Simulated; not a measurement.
Geometry relaxation of CHClFNOSi

- system: CHClFNOSi
- method: PBE/def2-SVP, RKS

The geometry comes from this level: PBE0-D4/def2-TZVP. Figures and captions count atoms from 1; the log counts them from 0 in places.

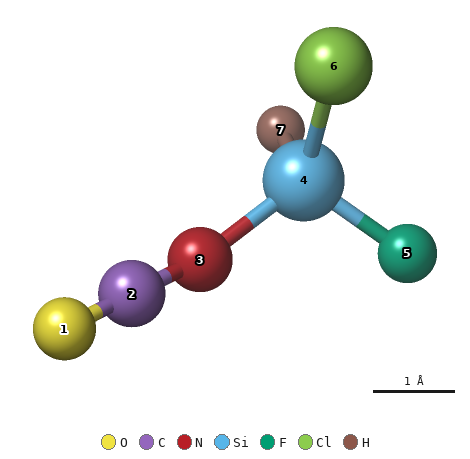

*The structure as given in the input (ball-and-stick view, seen at a tilt; atoms are numbered from 1 in the order of the input).*

Bond lengths as drawn: Cl–Si 2.03 Å, C–N 1.20 Å, C–O 1.16 Å, F–Si 1.58 Å, H–Si 1.47 Å and N–Si 1.69 Å.

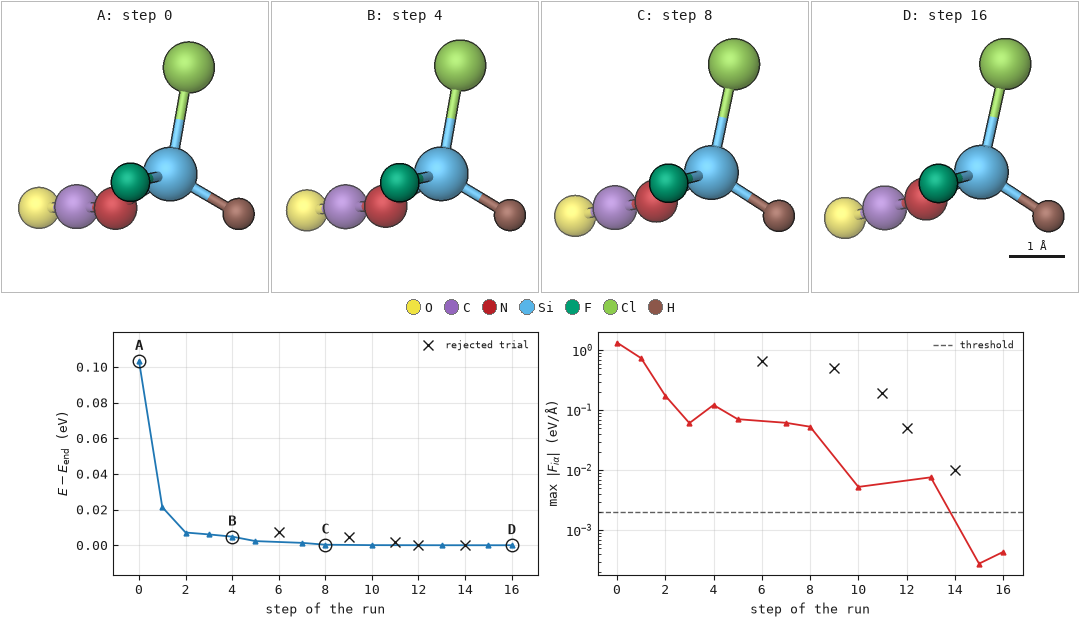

*Frames of the relaxation (ball-and-stick view, seen at a tilt) above the curves, on which the letters mark them (the first geometry is step 0 here and step 1 in the log).*

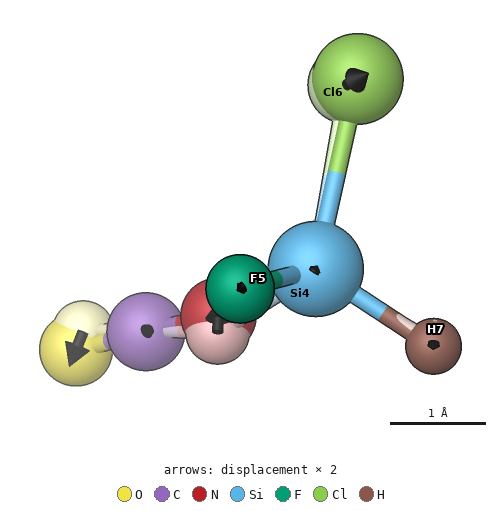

*Start (faint) and end (solid) with the displacements as black arrows, magnified 2 times (ball-and-stick view, seen at a tilt). The two geometries are laid on each other by the best rigid fit.*

The largest move after the best rigid fit is that of O1, 0.20 Å. Largest moves by element: O 0.20 Å, Cl 0.19 Å, N 0.19 Å, C 0.06 Å, F 0.05 Å, H 0.05 Å. Distances before and after: Si4–F5 1.581 → 1.625 Å, Si4–Cl6 2.029 → 2.057 Å, N3–Si4 1.686 → 1.708 Å, O1–C2 1.159 → 1.178 Å. Among the angles that change: C2–N3–Si4 156.6° → 171.2°. After 16 geometry steps the energy has fallen by 0.103 eV. The largest force component goes from 1.3 to 0.00044 eV/Å. The line search rejected the trial steps at points 6, 9, 11, 12, 14 (counted from 0) and went back. (Atoms are counted from 1 in the order of the input.)

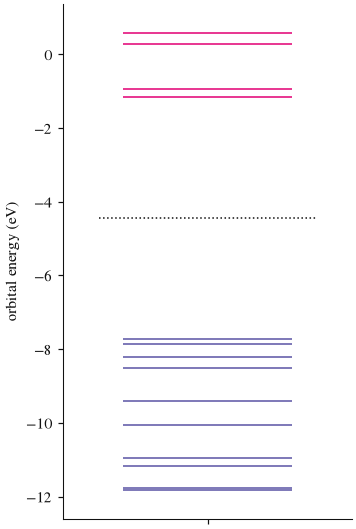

*Orbital energies near the frontier; the dotted line parts filled from empty levels, and levels within 0.02 eV of each other stand side by side.*

Highest filled −7.73 eV, lowest empty −1.15 eV, 6.58 eV apart.

The input and output of the run follow.

## The input
```yaml
crystal:
  periodic: [false, false, false]
  atoms:
    - {symbol: O, position_ang: [0.815200, -2.357500, 1.658700]}
    - {symbol: C, position_ang: [0.512200, -1.559700, 0.874600]}
    - {symbol: N, position_ang: [0.199300, -0.771000, 0.028300]}
    - {symbol: Si, position_ang: [-0.274200, 0.722000, -0.596700]}
    - {symbol: F, position_ang: [0.917700, 1.292700, -1.464400]}
    - {symbol: Cl, position_ang: [-0.652900, 2.033600, 0.904000]}
    - {symbol: H, position_ang: [-1.456100, 0.571700, -1.450200]}
basis:
  gaussian: {orbitals: def2-SVP}
output: {orbitals: {seedname: orbitals}}
hamiltonian: {xc: {name: PBE}}
relax: {f_tol: 0.002}
```

Run as:
```bash
dft run molecule.yaml --threads 1 --pin off --max-ram 3480MiB --events-out events.jsonl --progress --plain --runs-dir runs
```

## Output
```
The last accepted step is kept in runs//last_step.txt (removed where the run ends without a failure and the disk answers)
Functional definition: PBE
  name "PBE"
  parameter kappa = 0.804
  parameter beta = 0.06672455060314922
  exchange = pbe_x(kappa = kappa, mu = beta*pi^2/3)
  correlation = pbe_c(beta = beta)
1070 factors; their error is unknown
mean field evaluation 1: about -27675.6414 eV, gradient 6.3e1 eV
mean field evaluation 2: about -27661.7260 eV, gradient 1.0e2 eV
mean field evaluation 4: about -27682.6899 eV, gradient 6.9e0 eV
mean field evaluation 8: about -27682.7999 eV, gradient 1.2e-1 eV
mean field evaluation 16: about -27682.7319 eV, gradient 6.3e-5 eV
mean field -27682.73189048 eV, -1017.3216329456 hartree, gradient 6.3e-5 eV, S^2 0.000000; 0 other end points of the search recorded, 0 dependent functions left out
the calculation of the forces begins
reference -27682.73191755 eV, -1017.3216339405 hartree; 31, 31 occupied and 66, 66 virtual orbitals, 1070 factors
relax step   1: F+E_penalty+E_count = -27682.73189048 eV  Δ(F+E_penalty+E_count) = +0.000e0 eV  max|allowed force component| = 1.347e0 eV/Å  Δτ_max = 0.0000 Å  (26 SCF iters, accepted)
these checks for a lower state are left out or cut short: starts, cluster_reference, orbital_swaps, neighbouring_geometries, increment
1070 factors; their error is unknown
mean field -27682.81388701 eV, -1017.3246462624 hartree, gradient 1.6e-5 eV, S^2 0.000000; 0 other end points of the search recorded, 0 dependent functions left out
[... from here on the field's lines of each further geometry are left out, up to the last ...]
relax step   2: F+E_penalty+E_count = -27682.81388701 eV  Δ(F+E_penalty+E_count) = -8.200e-2 eV  max|allowed force component| = 7.392e-1 eV/Å  Δτ_max = 0.0370 Å  (30 SCF iters, accepted)
relax step   3: F+E_penalty+E_count = -27682.82809344 eV  Δ(F+E_penalty+E_count) = -1.421e-2 eV  max|allowed force component| = 1.755e-1 eV/Å  Δτ_max = 0.0195 Å  (30 SCF iters, accepted)
relax step   4: F+E_penalty+E_count = -27682.82915931 eV  Δ(F+E_penalty+E_count) = -1.066e-3 eV  max|allowed force component| = 6.119e-2 eV/Å  Δτ_max = 0.0068 Å  (30 SCF iters, accepted)
relax step   5: F+E_penalty+E_count = -27682.83040011 eV  Δ(F+E_penalty+E_count) = -1.241e-3 eV  max|allowed force component| = 1.227e-1 eV/Å  Δτ_max = 0.0330 Å  (28 SCF iters, accepted)
relax step   6: F+E_penalty+E_count = -27682.83291272 eV  Δ(F+E_penalty+E_count) = -2.513e-3 eV  max|allowed force component| = 7.115e-2 eV/Å  Δτ_max = 0.0541 Å  (29 SCF iters, accepted)
relax step   7: F+E_penalty+E_count = -27682.82782849 eV  Δ(F+E_penalty+E_count) = +5.084e-3 eV  max|allowed force component| = 6.539e-1 eV/Å  Δτ_max = 0.1270 Å  (34 SCF iters, rejected (line search))
relax step   8: F+E_penalty+E_count = -27682.83389513 eV  Δ(F+E_penalty+E_count) = -9.824e-4 eV  max|allowed force component| = 6.189e-2 eV/Å  Δτ_max = 0.0286 Å  (29 SCF iters, accepted)
relax step   9: F+E_penalty+E_count = -27682.83493260 eV  Δ(F+E_penalty+E_count) = -1.037e-3 eV  max|allowed force component| = 5.330e-2 eV/Å  Δτ_max = 0.0406 Å  (28 SCF iters, accepted)
relax step  10: F+E_penalty+E_count = -27682.83040031 eV  Δ(F+E_penalty+E_count) = +4.532e-3 eV  max|allowed force component| = 4.988e-1 eV/Å  Δτ_max = 0.1009 Å  (29 SCF iters, rejected (line search))
relax step  11: F+E_penalty+E_count = -27682.83517247 eV  Δ(F+E_penalty+E_count) = -2.399e-4 eV  max|allowed force component| = 5.288e-3 eV/Å  Δτ_max = 0.0225 Å  (28 SCF iters, accepted)
relax step  12: F+E_penalty+E_count = -27682.83320650 eV  Δ(F+E_penalty+E_count) = +1.966e-3 eV  max|allowed force component| = 1.948e-1 eV/Å  Δτ_max = 0.0596 Å  (28 SCF iters, rejected (line search))
relax step  13: F+E_penalty+E_count = -27682.83516195 eV  Δ(F+E_penalty+E_count) = +1.052e-5 eV  max|allowed force component| = 5.164e-2 eV/Å  Δτ_max = 0.0288 Å  (28 SCF iters, rejected (line search))
relax step  14: F+E_penalty+E_count = -27682.83522299 eV  Δ(F+E_penalty+E_count) = -5.052e-5 eV  max|allowed force component| = 7.639e-3 eV/Å  Δτ_max = 0.0141 Å  (29 SCF iters, accepted)
relax step  15: F+E_penalty+E_count = -27682.83521726 eV  Δ(F+E_penalty+E_count) = +5.737e-6 eV  max|allowed force component| = 1.031e-2 eV/Å  Δτ_max = 0.0046 Å  (30 SCF iters, rejected (line search))
relax step  16: F+E_penalty+E_count = -27682.83522705 eV  Δ(F+E_penalty+E_count) = -4.056e-6 eV  max|allowed force component| = 2.783e-4 eV/Å  Δτ_max = 0.0020 Å  (22 SCF iters, accepted)
the calculation of the forces begins
reference -27682.83525469 eV, -1017.3254315101 hartree; 31, 31 occupied and 66, 66 virtual orbitals, 1070 factors
relax step  17: F+E_penalty+E_count = -27682.83522758 eV  Δ(F+E_penalty+E_count) = -5.307e-7 eV  max|allowed force component| = 4.369e-4 eV/Å  Δτ_max = 0.0020 Å  (22 SCF iters, accepted)
1070 factors; their error is unknown
mean field -27682.83522758 eV, -1017.3254305139 hartree, gradient 2.3e-5 eV, S^2 0.000000; 1 other end points of the search recorded, 0 dependent functions left out
the calculation of the forces begins
reference -27682.83525469 eV, -1017.3254315101 hartree; 31, 31 occupied and 66, 66 virtual orbitals, 1070 factors
Total energy: -27682.83525469 eV, -1017.3254315101 hartree
Atom 0 at     0.871810    -2.524823     1.559346 Å, force     0.000096    -0.000437     0.000128 eV/Å
Atom 1 at     0.529593    -1.613188     0.896883 Å, force     0.000147     0.000112     0.000347 eV/Å
Atom 2 at     0.168677    -0.691772     0.196241 Å, force    -0.000284     0.000123    -0.000389 eV/Å
Atom 3 at    -0.292772     0.757898    -0.580610 Å, force    -0.000207     0.000112     0.000015 eV/Å
Atom 4 at     0.957971     1.275277    -1.479485 Å, force     0.000158     0.000018    -0.000319 eV/Å
Atom 5 at    -0.711857     2.199182     0.826644 Å, force    -0.000160    -0.000049     0.000016 eV/Å
Atom 6 at    -1.462221     0.529227    -1.464719 Å, force     0.000250     0.000121     0.000201 eV/Å
Dipole moment:    -0.227682     0.000997    -0.116083 e Å
```

## Trajectory as extended XYZ (Å, eV, eV/Å), 17 frames, from step=1 to step=17
```
7
Properties=species:S:1:pos:R:3:forces:R:3 step=1 energy=-27682.73189
O     0.8152   -2.3575    1.6587    0.5095  -1.3466   1.3192
C     0.5122   -1.5597    0.8746    0.0032   0.0221  -0.0417
N     0.1993   -0.7710    0.0283   -0.2699   0.5323  -0.8420
Si   -0.2742    0.7220   -0.5967   -1.0963  -0.2085   0.2065
F     0.9177    1.2927   -1.4644    1.2773   0.6220  -0.9418
Cl   -0.6529    2.0336    0.9040   -0.1239   0.4259   0.5203
H    -1.4561    0.5717   -1.4502   -0.2999  -0.0472  -0.2206
7
Properties=species:S:1:pos:R:3:forces:R:3 step=2 energy=-27682.81389
O     0.8248   -2.3875    1.6780    0.0308  -0.0984   0.0723
C     0.5171   -1.5758    0.8855   -0.0050   0.0379  -0.0692
N     0.1991   -0.7728    0.0295    0.0840  -0.3019   0.2048
Si   -0.2781    0.7294   -0.6082   -0.7392   0.0769   0.3922
F     0.9284    1.3061   -1.4855    0.6792   0.3411  -0.4931
Cl   -0.6600    2.0594    0.9255    0.0170  -0.0506  -0.0623
H    -1.4702    0.5731   -1.4707   -0.0668  -0.0049  -0.0446
7
Properties=species:S:1:pos:R:3:forces:R:3 step=3 energy=-27682.82809
O     0.8283   -2.3989    1.6813   -0.0093   0.0083  -0.0262
C     0.5187   -1.5828    0.8915    0.0053   0.0184  -0.0512
N     0.1988   -0.7767    0.0379    0.0228  -0.0831   0.1202
Si   -0.2826    0.7328   -0.6088   -0.1755   0.0403   0.0944
F     0.9390    1.3188   -1.4957    0.1269   0.0513  -0.0971
Cl   -0.6624    2.0625    0.9212    0.0106  -0.0256  -0.0350
H    -1.4787    0.5762   -1.4730    0.0192  -0.0096  -0.0051
7
Properties=species:S:1:pos:R:3:forces:R:3 step=4 energy=-27682.82916
O     0.8304   -2.4040    1.6773   -0.0041  -0.0039  -0.0097
C     0.5187   -1.5843    0.8923    0.0152  -0.0067  -0.0283
N     0.1964   -0.7753    0.0433   -0.0120   0.0236   0.0612
Si   -0.2853    0.7362   -0.6054   -0.0006  -0.0060  -0.0224
F     0.9408    1.3187   -1.4982   -0.0050  -0.0045   0.0098
Cl   -0.6633    2.0681    0.9196    0.0022  -0.0050  -0.0137
H    -1.4765    0.5724   -1.4746    0.0044   0.0025   0.0031
7
Properties=species:S:1:pos:R:3:forces:R:3 step=5 energy=-27682.83040
O     0.8384   -2.4215    1.6578    0.0484  -0.1092   0.1227
C     0.5206   -1.5840    0.8966   -0.0061  -0.0121  -0.0754
N     0.1888   -0.7586    0.0707   -0.0379   0.0772  -0.0502
Si   -0.2878    0.7389   -0.6070   -0.0068   0.0030   0.0626
F     0.9449    1.3097   -1.4959    0.0173   0.0129  -0.0281
Cl   -0.6679    2.0786    0.9097   -0.0129   0.0308  -0.0184
H    -1.4758    0.5687   -1.4776   -0.0020  -0.0025  -0.0132
7
Properties=species:S:1:pos:R:3:forces:R:3 step=6 energy=-27682.83291
O     0.8540   -2.4600    1.6262    0.0218  -0.0121   0.0615
C     0.5254   -1.5938    0.9005   -0.0082  -0.0628  -0.0712
N     0.1785   -0.7394    0.1113   -0.0143   0.0593   0.0009
Si   -0.2893    0.7451   -0.5982   -0.0103   0.0118   0.0396
F     0.9493    1.2963   -1.4920    0.0188   0.0069  -0.0079
Cl   -0.6860    2.1208    0.8812    0.0030   0.0155  -0.0087
H    -1.4707    0.5628   -1.4747   -0.0109  -0.0186  -0.0142
7
Properties=species:S:1:pos:R:3:forces:R:3 step=7 energy=-27682.82783 accepted=F
O     0.8930   -2.5479    1.5432   -0.2208   0.6539  -0.3563
C     0.5343   -1.6146    0.9064   -0.0314  -0.1168  -0.1134
N     0.1476   -0.6871    0.2141    0.2274  -0.4935   0.4355
Si   -0.2985    0.7610   -0.5786    0.0484   0.0470   0.0643
F     0.9631    1.2638   -1.4722   -0.0202  -0.0112   0.0192
Cl   -0.7186    2.2224    0.8140    0.0131  -0.0689  -0.0547
H    -1.4597    0.5342   -1.4727   -0.0165  -0.0106   0.0054
7
Properties=species:S:1:pos:R:3:forces:R:3 step=8 energy=-27682.83389
O     0.8598   -2.4755    1.6130   -0.0103   0.0536  -0.0191
C     0.5264   -1.6007    0.8979   -0.0053  -0.0388  -0.0385
N     0.1746   -0.7314    0.1264    0.0027   0.0009   0.0619
Si   -0.2929    0.7491   -0.5925    0.0393  -0.0043   0.0013
F     0.9517    1.2940   -1.4841   -0.0117  -0.0070  -0.0040
Cl   -0.6888    2.1456    0.8671   -0.0107  -0.0077  -0.0033
H    -1.4696    0.5508   -1.4736   -0.0040   0.0032   0.0017
7
Properties=species:S:1:pos:R:3:forces:R:3 step=9 energy=-27682.83493
O     0.8688   -2.4980    1.5877   -0.0098   0.0234  -0.0220
C     0.5274   -1.6073    0.8965    0.0212  -0.0533   0.0384
N     0.1677   -0.7123    0.1616   -0.0080   0.0269  -0.0120
Si   -0.2922    0.7536   -0.5871   -0.0080  -0.0013  -0.0002
F     0.9557    1.2828   -1.4827    0.0043   0.0019  -0.0001
Cl   -0.7008    2.1702    0.8489    0.0002   0.0006  -0.0059
H    -1.4653    0.5428   -1.4706    0.0001   0.0017   0.0018
7
Properties=species:S:1:pos:R:3:forces:R:3 step=10 energy=-27682.83040 accepted=F
O     0.8977   -2.5577    1.5231   -0.1873   0.4550  -0.3212
C     0.5320   -1.6219    0.8974   -0.0160   0.0623  -0.0001
N     0.1433   -0.6668    0.2483    0.2042  -0.4988   0.2757
Si   -0.2956    0.7643   -0.5763   -0.0379   0.0060   0.0898
F     0.9686    1.2546   -1.4710    0.0066   0.0015  -0.0009
Cl   -0.7265    2.2347    0.8003    0.0158  -0.0228  -0.0447
H    -1.4583    0.5247   -1.4674    0.0147  -0.0032   0.0013
7
Properties=species:S:1:pos:R:3:forces:R:3 step=11 energy=-27682.83517
O     0.8700   -2.5133    1.5721    0.0017  -0.0040   0.0017
C     0.5288   -1.6107    0.8969    0.0004  -0.0027   0.0000
N     0.1688   -0.7007    0.1808   -0.0017   0.0053  -0.0013
Si   -0.2927    0.7559   -0.5837    0.0048   0.0009   0.0030
F     0.9568    1.2792   -1.4809   -0.0010  -0.0014  -0.0005
Cl   -0.7068    2.1863    0.8363   -0.0018   0.0021  -0.0007
H    -1.4638    0.5350   -1.4671   -0.0024  -0.0002  -0.0022
7
Properties=species:S:1:pos:R:3:forces:R:3 step=12 energy=-27682.83321 accepted=F
O     0.8738   -2.5436    1.5333    0.0398  -0.1948   0.0550
C     0.5284   -1.6219    0.8901    0.0108   0.1418   0.0616
N     0.1688   -0.6708    0.2324   -0.0092   0.0249  -0.0820
Si   -0.2874    0.7630   -0.5707   -0.0975   0.0131  -0.0773
F     0.9589    1.2644   -1.4848    0.0187   0.0158   0.0436
Cl   -0.7277    2.2238    0.8100    0.0360  -0.0057  -0.0117
H    -1.4536    0.5168   -1.4560    0.0015   0.0048   0.0109
7
Properties=species:S:1:pos:R:3:forces:R:3 step=13 energy=-27682.83516 accepted=F
O     0.8725   -2.5327    1.5517   -0.0078   0.0210  -0.0142
C     0.5303   -1.6151    0.8972   -0.0133   0.0352  -0.0247
N     0.1691   -0.6861    0.2057    0.0216  -0.0516   0.0389
Si   -0.2924    0.7595   -0.5784    0.0001  -0.0001  -0.0046
F     0.9583    1.2728   -1.4800   -0.0026   0.0014   0.0091
Cl   -0.7161    2.2075    0.8209    0.0062  -0.0048  -0.0034
H    -1.4606    0.5260   -1.4627   -0.0041  -0.0010  -0.0011
7
Properties=species:S:1:pos:R:3:forces:R:3 step=14 energy=-27682.83522
O     0.8712   -2.5224    1.5624   -0.0004  -0.0005  -0.0020
C     0.5294   -1.6128    0.8969   -0.0017   0.0076  -0.0022
N     0.1691   -0.6935    0.1929    0.0019  -0.0076   0.0030
Si   -0.2928    0.7574   -0.5815    0.0039   0.0032   0.0028
F     0.9576    1.2766   -1.4800   -0.0019  -0.0020   0.0001
Cl   -0.7106    2.1962    0.8288   -0.0011   0.0000  -0.0009
H    -1.4627    0.5304   -1.4653   -0.0006  -0.0006  -0.0009
7
Properties=species:S:1:pos:R:3:forces:R:3 step=15 energy=-27682.83522 accepted=F
O     0.8715   -2.5251    1.5595   -0.0026   0.0094  -0.0042
C     0.5297   -1.6132    0.8970   -0.0006  -0.0028  -0.0030
N     0.1693   -0.6921    0.1954    0.0028  -0.0034   0.0103
Si   -0.2924    0.7582   -0.5802   -0.0025  -0.0048  -0.0070
F     0.9579    1.2749   -1.4800   -0.0001   0.0030   0.0037
Cl   -0.7128    2.1996    0.8266    0.0037  -0.0016   0.0003
H    -1.4620    0.5295   -1.4641   -0.0008   0.0001   0.0000
7
Properties=species:S:1:pos:R:3:forces:R:3 step=16 energy=-27682.83523
O     0.8716   -2.5236    1.5608    0.0000  -0.0001  -0.0002
C     0.5295   -1.6129    0.8969    0.0000   0.0000   0.0000
N     0.1688   -0.6928    0.1945   -0.0001   0.0001   0.0001
Si   -0.2927    0.7577   -0.5810    0.0000  -0.0001   0.0001
F     0.9578    1.2757   -1.4797    0.0000  -0.0001   0.0000
Cl   -0.7113    2.1977    0.8278   -0.0001   0.0003   0.0000
H    -1.4624    0.5299   -1.4650    0.0001  -0.0001   0.0000
7
Properties=species:S:1:pos:R:3:forces:R:3 step=17 energy=-27682.83523
O     0.8718   -2.5248    1.5593    0.0001  -0.0004   0.0001
C     0.5296   -1.6132    0.8969    0.0001   0.0001   0.0003
N     0.1687   -0.6918    0.1962   -0.0003   0.0001  -0.0004
Si   -0.2928    0.7579   -0.5806   -0.0002   0.0001   0.0000
F     0.9580    1.2753   -1.4795    0.0002   0.0000  -0.0003
Cl   -0.7119    2.1992    0.8266   -0.0002   0.0000   0.0000
H    -1.4622    0.5292   -1.4647    0.0003   0.0001   0.0002
```

## Key numbers

- outcome: converged
- total energy: −1017.325432 hartree
- basis functions: 97
- largest force: 0.000 eV/Å
- SCF solution under orbital rotations: stable
- HOMO: −7.73 eV
- LUMO: −1.15 eV
- dipole moment: 1.23 D
- hardware: 1 thread of Arm Neoverse V2, 112 GiB of memory available, shared host
- wall time: 74 s
- peak memory: 0.21 GiB
